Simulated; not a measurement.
# Calculations on BH₃BrF

## 1. Relaxation

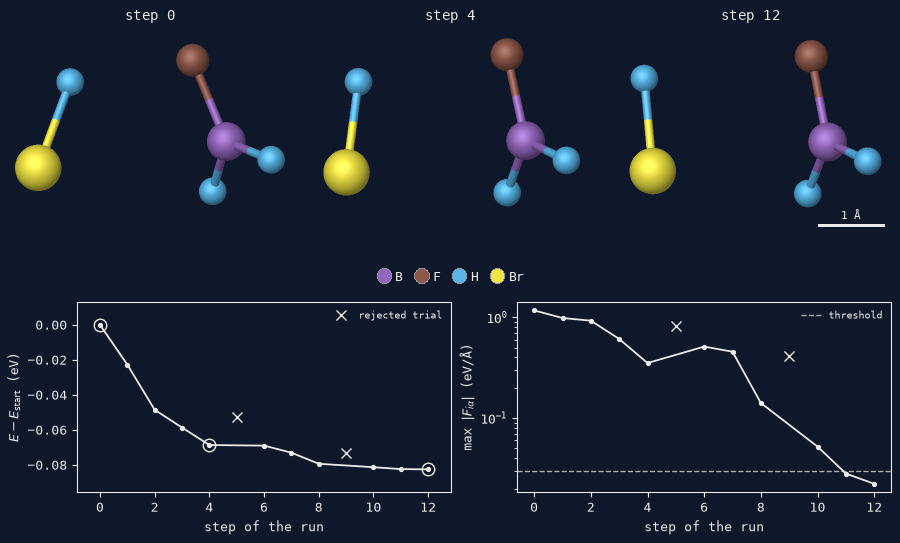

Frames of a relaxation of BH3BrF, marked on the history of the run. The picture is a ball-and-stick view, seen at a tilt.

The run was meant to prepare an end point of a later path (reaction) calculation, from a guessed geometry; whether the relaxed structure still is that end point isn't judged here.

Level of theory: RKS PBE/def2-SVP.

Input
```yaml
crystal:
  periodic: [false, false, false]
  atoms:
    - { symbol: B, position_ang: [-0.007486, 0.264987, -0.035611] }
    - { symbol: F, position_ang: [-0.008286, 0.428154, 1.288585] }
    - { symbol: H, position_ang: [1.067873, 0.243646, -0.604604] }
    - { symbol: H, position_ang: [-1.084941, 0.19931, -0.598168] }
    - { symbol: Br, position_ang: [0.112349, -2.808831, 0.981828] }
    - { symbol: H, position_ang: [0.065192, -1.610466, 1.89027] }
basis:
  gaussian: { orbitals: def2-SVP }
hamiltonian:
  xc: pbe
relax:
  f_tol: 0.03
  max_steps: 50
output:
  orbitals: {}
```

Launched with:
```bash
dft run input.yaml --threads 1 --pin off --max-ram 2048MiB --backend cpu --events-out ev --progress --plain --runs-dir out
```

> Describe the path.

The atom that moves furthest after the best rigid fit is H6 (0.44 Å). Largest moves by element: H 0.44 Å, F 0.32 Å, Br 0.25 Å, B 0.02 Å. Near-neighbour distances that change, for instance: B1–Br5 3.240 → 3.023 Å, Br5–H6 1.505 → 1.438 Å. After 10 accepted moves (12 points after the start) the energy has fallen by 0.083 eV. Largest force component: 1.2 eV/Å at the start, 0.022 eV/Å at the end. The line search rejected the trial steps at points 5, 9 of the run, counted from 0. From step 0 to 4: F2 moves most (0.26 Å), energy −0.069 eV. From step 4 to 12: H6 moves most (0.24 Å), energy −0.014 eV.

```
step  E − E(0), eV  largest force component, eV/Å      note
   0        0.0000                         1.1706          
   1       -0.0227                         0.9844          
   2       -0.0485                         0.9260          
   3       -0.0586                         0.6100          
   4       -0.0686                         0.3517          
   5       -0.0527                         0.8271  rejected
   6       -0.0690                         0.5124          
   7       -0.0730                         0.4555          
   8       -0.0793                         0.1411          
   9       -0.0731                         0.4144  rejected
  10       -0.0813                         0.0521          
  11       -0.0824                         0.0282          
  12       -0.0825                         0.0223
```

## 2. Relaxation

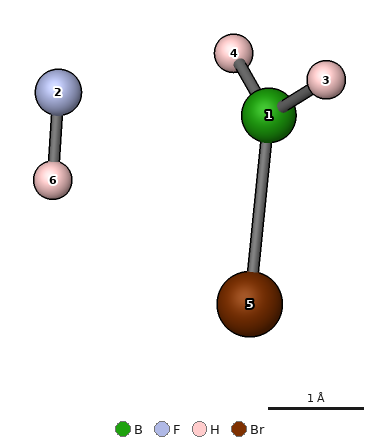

BH3BrF, before the relaxation. A ball-and-stick model, seen at a tilt.

The run was meant to prepare an end point of a later path (reaction) calculation, from a guessed geometry; whether the relaxed structure still is that end point isn't judged here.

Level of theory: RKS PBE/def2-SVP.

Input file:
```yaml
crystal:
  periodic: [false, false, false]
  atoms:
    - { symbol: B, position_ang: [0.021304, -0.466522, -0.360221] }
    - { symbol: F, position_ang: [0.002897, 0.233426, 2.052753] }
    - { symbol: H, position_ang: [1.093355, 0.056385, -0.550819] }
    - { symbol: H, position_ang: [-1.079145, -0.006547, -0.550836] }
    - { symbol: Br, position_ang: [0.077488, -2.418118, 0.101441] }
    - { symbol: H, position_ang: [0.028801, -0.681824, 2.229981] }
basis:
  gaussian: { orbitals: def2-SVP }
hamiltonian:
  xc: pbe
relax:
  f_tol: 0.03
  max_steps: 50
```

Run as
```bash
dft run input.yaml --threads 1 --pin off --max-ram 2048MiB --backend cpu --events-out ev --progress --plain --runs-dir out
```

Predict the outcome.

Answer. The atom that moves furthest after the best rigid fit is F2 (0.41 Å). Largest moves by element: F 0.41 Å, H 0.35 Å, B 0.30 Å, Br 0.25 Å. Some distances before and after: B1–F2 2.513 → 1.804 Å, Br5–H6 2.747 → 2.187 Å, F2–H6 0.933 → 0.976 Å, B1–Br5 2.006 → 2.011 Å. Among the angles between lasting bonds that change: H3–B1–H4 128.2° → 124.2°. The energy falls by 4.30 kcal/mol in 8 geometry steps. Largest force component: 1.1 eV/Å at the start, 0.017 eV/Å at the end. The run took 17 s on 1 thread of Arm Neoverse V2, on a shared host, peak memory 0.13 GiB.

History of the run:

```
step  E − E(0), kcal/mol  largest force component, eV/Å
   0                0.00                         1.0579
   1               -2.23                         0.3355
   2               -3.55                         0.5563
   3               -3.71                         0.7043
   4               -4.22                         0.2389
   5               -4.27                         0.0527
   6               -4.29                         0.0445
   7               -4.30                         0.0477
   8               -4.30                         0.0165
```

Final geometry:

```xyz
6

B     0.0187   -0.3655   -0.0740
F     0.0052    0.1281    1.6613
H     1.0741    0.0823   -0.4562
H    -1.0611    0.0209   -0.4553
Br    0.0754   -2.3339    0.3366
H     0.0324   -0.8151    1.9100
```

After the run, drawn alike:

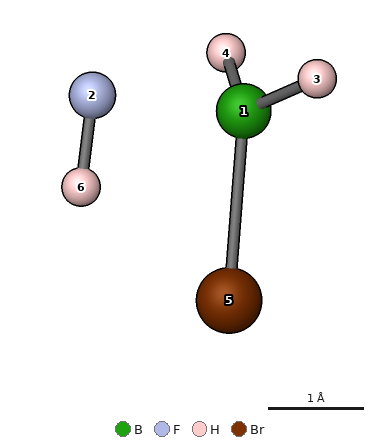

Limits of the set-up: the start holds two separate molecules, 2.5 Å apart at their closest, whose relative position is a soft coordinate and is computed without a dispersion correction.

## 3. Path

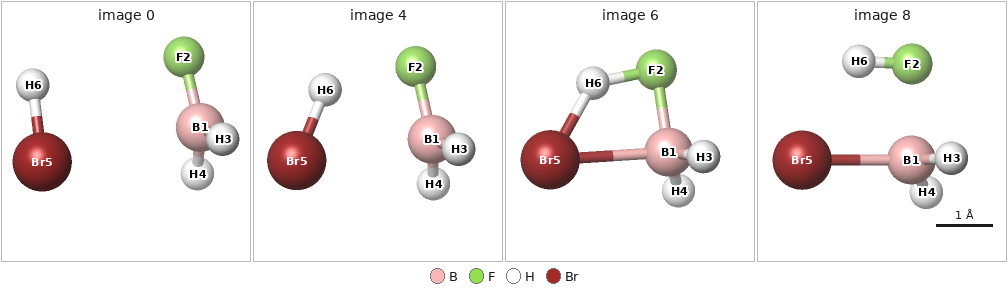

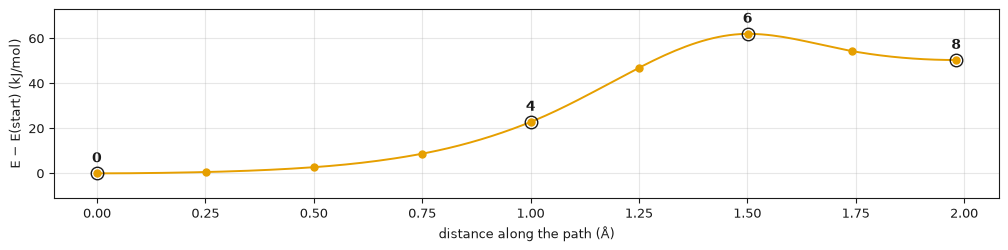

A search for the minimum-energy path of BH$_{3}$BrF, made up at the start of BH₂F and HBr by the nudged elastic band. Images are numbered from 0 (start) to 8 (end). The picture is a ball-and-stick view, seen at a tilt.

All numbers below come from RKS PBE/def2-SVP.

Input file:
```yaml
crystal:
  periodic: [false, false, false]
  atoms:
    - { symbol: B, position_ang: [-0.007082, 0.281826, -0.049235] }
    - { symbol: F, position_ang: [-0.017953, 0.738915, 1.20739] }
    - { symbol: H, position_ang: [1.075436, 0.177594, -0.598319] }
    - { symbol: H, position_ang: [-1.083952, 0.106988, -0.591262] }
    - { symbol: Br, position_ang: [0.091945, -2.608219, 0.830213] }
    - { symbol: H, position_ang: [0.086306, -1.980303, 2.123514] }
basis:
  gaussian: { orbitals: def2-SVP }
hamiltonian:
  xc: pbe
neb:
  order_check: false
  images: 7
  f_tol: 0.03
  max_iterations: 60
  final_atoms:
    - { symbol: B, position_ang: [0.01505666, -0.36430448, -0.07352569] }
    - { symbol: F, position_ang: [0.00832054, 0.12541363, 1.66288449] }
    - { symbol: H, position_ang: [1.06671712, 0.08878333, -0.46010098] }
    - { symbol: H, position_ang: [-1.06826261, 0.01844521, -0.44854633] }
    - { symbol: Br, position_ang: [0.0821205, -2.33328611, 0.33227409] }
    - { symbol: H, position_ang: [0.04074779, -0.81825058, 1.90931541] }
  initial_path:
    images:
      - { positions_ang: [[-0.007082, 0.281826, -0.049235], [-0.017953, 0.738915, 1.20739], [1.075436, 0.177594, -0.598319], [-1.083952, 0.106988, -0.591262], [0.091945, -2.608219, 0.830213], [0.086306, -1.980303, 2.123514]] }
      - { positions_ang: [[-0.00575678, 0.21273301, -0.0353537], [-0.0134616, 0.55079525, 1.32458773], [1.06359612, 0.1368484, -0.59617692], [-1.07119323, 0.08270306, -0.59034427], [0.09443668, -2.5114326, 0.80235215], [0.07707882, -1.75484612, 2.01723602]] }
      - { positions_ang: [[-0.00443157, 0.14364002, -0.02147241], [-0.0089702, 0.36267549, 1.44178546], [1.05175623, 0.09610281, -0.59403484], [-1.05843445, 0.05841812, -0.58942655], [0.09692835, -2.41464619, 0.7744913], [0.06785163, -1.52938924, 1.91095803]] }
      - { positions_ang: [[-0.00310635, 0.07454703, -0.00759111], [-0.0044788, 0.17455574, 1.55898319], [1.03991635, 0.05535721, -0.59189277], [-1.04567568, 0.03413318, -0.58850882], [0.09942003, -2.31785979, 0.74663045], [0.05862445, -1.30393236, 1.80468005]] }
      - { positions_ang: [[-0.00178113, 0.00545403, 0.00629018], [1.26e-05, -0.01356401, 1.67618093], [1.02807646, 0.01461161, -0.58975069], [-1.0329169, 0.00984824, -0.58759109], [0.10191171, -2.22107339, 0.71876961], [0.04939727, -1.07847548, 1.69840207]] }
      - { positions_ang: [[0.00242831, -0.08698559, -0.01366379], [0.00208959, 0.0211804, 1.67285682], [1.03773663, 0.03315454, -0.55733826], [-1.04175333, 0.01199748, -0.5528299], [0.0969639, -2.24912657, 0.62214573], [0.0472349, -1.01341926, 1.7511304]] }
      - { positions_ang: [[0.00663776, -0.17942522, -0.03361775], [0.00416657, 0.05592481, 1.66953271], [1.04739679, 0.05169747, -0.52492583], [-1.05058976, 0.01414672, -0.51806871], [0.0920161, -2.27717975, 0.52552185], [0.04507253, -0.94836303, 1.80385874]] }
      - { positions_ang: [[0.01084721, -0.27186485, -0.05357172], [0.00624355, 0.09066922, 1.6662086], [1.05705696, 0.0702404, -0.4925134], [-1.05942619, 0.01629596, -0.48330752], [0.0870683, -2.30523293, 0.42889797], [0.04291016, -0.8833068, 1.85658707]] }
      - { positions_ang: [[0.01505666, -0.36430448, -0.07352569], [0.00832054, 0.12541363, 1.66288449], [1.06671712, 0.08878333, -0.46010098], [-1.06826261, 0.01844521, -0.44854633], [0.0821205, -2.33328611, 0.33227409], [0.04074779, -0.81825058, 1.90931541]] }
```

Command:
```bash
dft run input.yaml --threads 1 --pin off --max-ram 2048MiB --backend cpu --events-out ev --progress --plain --runs-dir out
```

> Read off the barrier and say what moves.

Forward barrier 62.0 kJ/mol, backward barrier 11.6 kJ/mol, with image 6 at the top; the reaction energy is +50.4 kJ/mol. Breaking: B1–F2 (1.34 → 1.55 at the top → 1.80 Å), Br5–H6 (1.44 → 1.69 at the top → 2.19 Å). Forming: B1–Br5 (3.02 → 2.20 at the top → 2.01 Å), F2–H6 (2.87 → 1.21 at the top → 0.98 Å). The band is converged. At the top, the vibrational analysis gives one imaginary mode (646i cm⁻¹), as a transition state must have.

Limits of the set-up: the start holds two separate molecules, 2.9 Å apart at their closest, whose relative position is a soft coordinate and is computed without a dispersion correction.

The run took 2.3 min on 1 thread of Arm Neoverse V2, with other jobs on the host, peak memory 0.16 GiB.
